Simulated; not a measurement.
## Electronic structure of CH₄Cl₂Si in real space

```xyz
8

Si    0.4128    0.0177    0.0331
C     0.8478   -0.0093    1.8388
H    -0.0539   -0.0992    2.4523
H     1.5027   -0.8588    2.0600
H     1.3666    0.9134    2.1195
H     1.5832    0.1285   -0.8654
Cl   -0.8116    1.6274   -0.3579
Cl   -0.5759   -1.7196   -0.4645
```

The calculation used RKS PBE0-D4/6-31G* in the program.

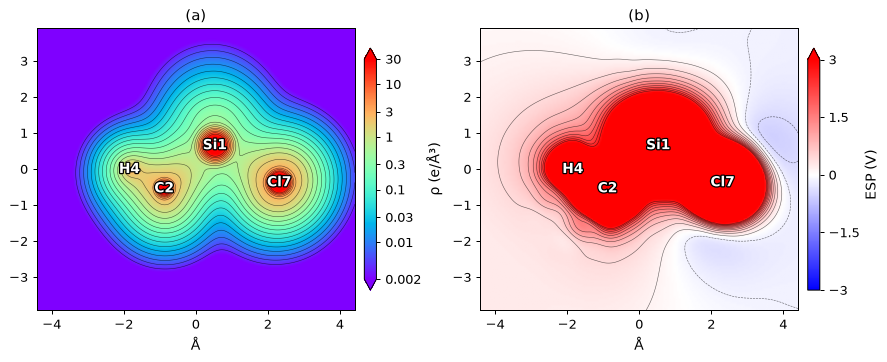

Figure 1. (a) total electron density; (b) molecular electrostatic potential on the plane of atoms Si1, C2 and H4.

Question: What does the map show?

Answer: The section cuts through Si, C, H and Cl sites.
C–Si (1.86 Å): the density is about 1 e/Å³ at the midpoint.
Si–Cl (2.06 Å): the density is about 0.89 e/Å³ at the midpoint.
C–H (1.10 Å): ρ is about 1.9 e/Å³ halfway.
In this plane, outside the dense part of the molecule, the potential is most negative (−0.5 V) near Cl7.

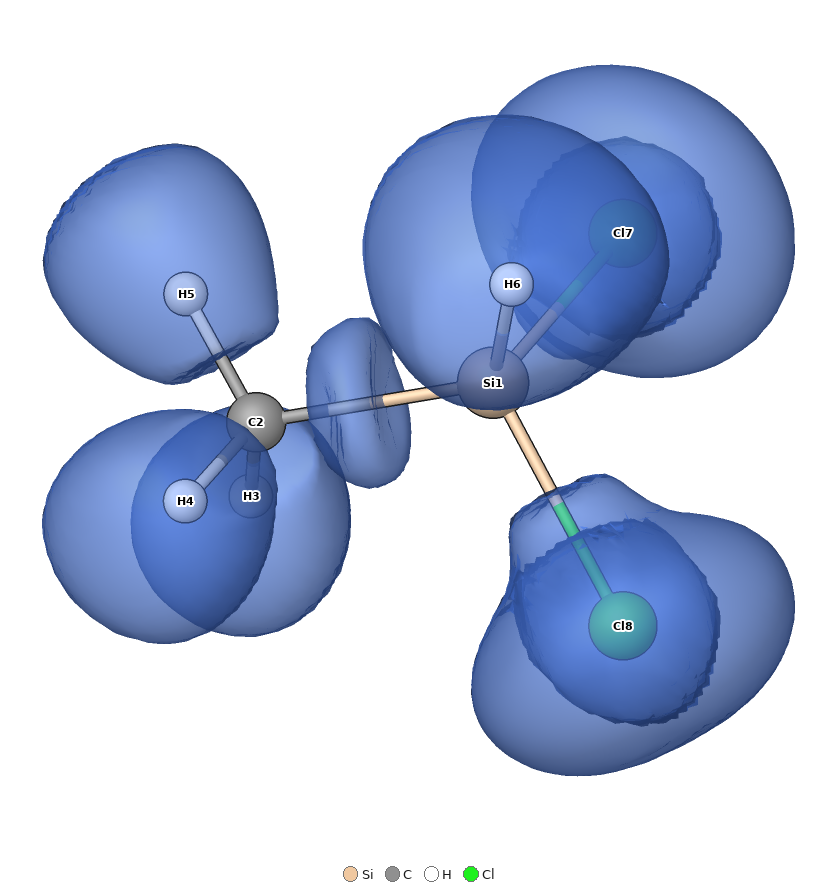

Figure 2. Isosurface of the ELF at 0.8 (blue), seen at a tilt. Only the valence region is drawn (cores and ρ < 0.01 e/Å³ removed).

Question: What do the ELF domains correspond to?

Answer: At this value the surface marks out one region between bonded C–Si atoms (shared pairs), four regions around hydrogen nuclei and two regions on Cl in which the atom's valence shell and bonds are merged.


C–Si (1.86 Å): the ELF peaks at about 0.95 between the atoms, as expected for localised, covalent bonding. Si–Cl (2.06 Å): the ELF peaks at about 0.90 between the atoms; a shared but strongly polarised pair.

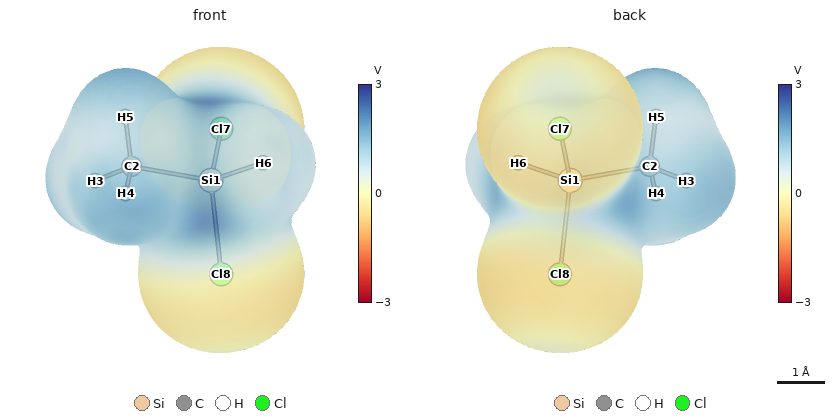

Figure 3. The electrostatic potential painted on the density surface at 0.004 e/bohr³, seen from the front and from behind; red is negative and blue positive.

Question: Describe the electrostatic potential map.

Answer: The most negative region (about −0.5 V) lies over Cl7 and Cl8, the most positive (about +2.1 V) over Si1. Cl7 shows a σ-hole: about +0.3 V at the tip opposite its bond, against about −0.3 V on its flanks. Cl8 shows a σ-hole: about +0.2 V at the tip opposite its bond, against about −0.3 V on its flanks.

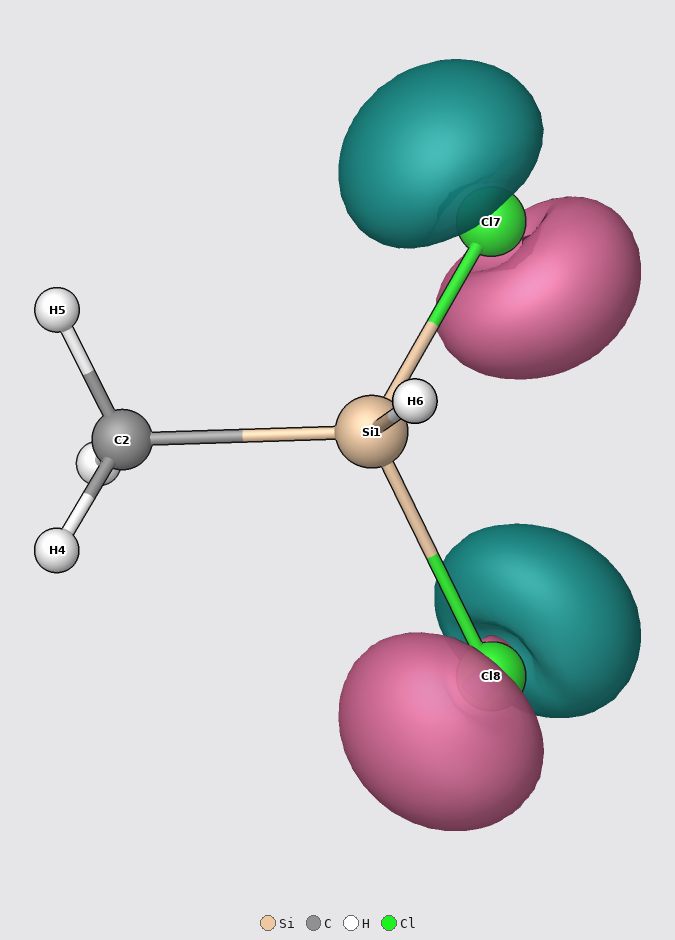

Figure 4. The HOMO−1 at ±0.2 Å⁻³ᐟ² (teal and pink are the two phases), seen at a tilt.

Question: Describe this orbital and give its energy.

Answer: It lies mainly on Cl7 (about 45 %) and Cl8 (about 45 %); largely a combination of lone pairs on Cl7 and Cl8. Its energy is −9.16 eV.

Run time: the PBE0-D4/6-31G* relaxation behind this (8 atoms in its input) took 32 s of wall time on one thread of Arm Neoverse V1, with a peak memory of 0.17 GiB. The command was `dft run input.yaml --threads 1 --pin off --max-ram 2048MiB --backend cpu --events-out ev --progress --plain --runs-dir out`. The host was shared, so the time is rough. The program was a development build.
